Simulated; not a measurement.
Atomic hydrogen (H) in the configuration 1s1 (high spin). Theory: non-relativistic Kohn-Sham, exchange-only B88, spin-polarised, spherical densities, point nucleus (computed with the in-house radial solver).

```
Z 1
configuration 1s1
relativity non-relativistic
functional b88,
spin polarised
nucleus point
```

Wanted: the electron density ρ(r) on a logarithmic scale.

The density falls from 0.30 electrons/bohr³ at the inner end (r = 0.050 bohr) to 0.001 at r = 2.91 bohr, a common measure of the size of an atom or ion. The highest occupied orbital, 1s up (⟨r⟩ = 1.54 bohr, −7.41 eV), is also the most diffuse and sets the fall-off far out: over the last part drawn ln ρ falls by 1.8 per bohr, against 2√(−2ε) = 1.5 for the pure exponential. At the nucleus d ln ρ/dr is −2.1 per bohr, near the cusp value −2Z = −2.

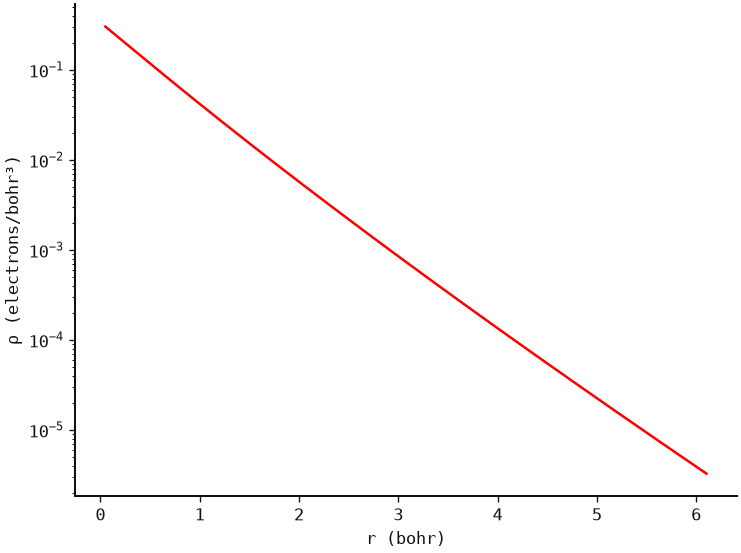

Timing: the run behind this took 0.06 s on one thread (processor not recorded).
